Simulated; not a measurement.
# Density of states of glassy 65SiO₂-8Al₂O₃-28SrO (mol %)

Glassy 65SiO₂-8Al₂O₃-28SrO (mol %). The cell has 115 atoms. It was melted and quenched with a classical force field, then relaxed with the functional used here. A PBE calculation by the program (a plane-wave cutoff of 420 eV and the Γ point alone). The curves show what each element contributes.

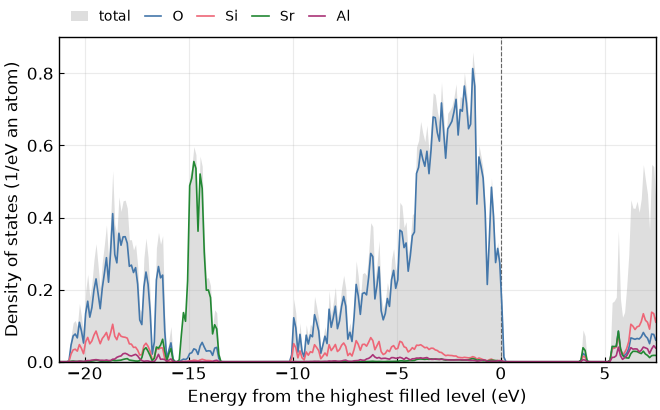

Filled and empty levels are 4.0 eV apart. Only the Γ point was run; other k-points may narrow this a little. The uppermost 1.5 eV of filled states are almost all O p. The coloured curves come from projections on atomic orbitals, which miss part of the empty states. The lone peak at 4.0 eV is a single level: the Γ point catches only the bottom of that band, and more k-points would fill the empty stretch above it. Gaps from PBE are as a rule too small. Another cell of the same composition would give somewhat different levels, above all at the edges of the gap, where single levels can stand apart from the rest.

Cost of the run (SCF and DOS, PBE, Sr11Al6Si26O72, 115 atoms, k-mesh 1×1×1, cutoff 420 eV): 32 s of wall time on 4 threads of Arm Neoverse V2, shared host.
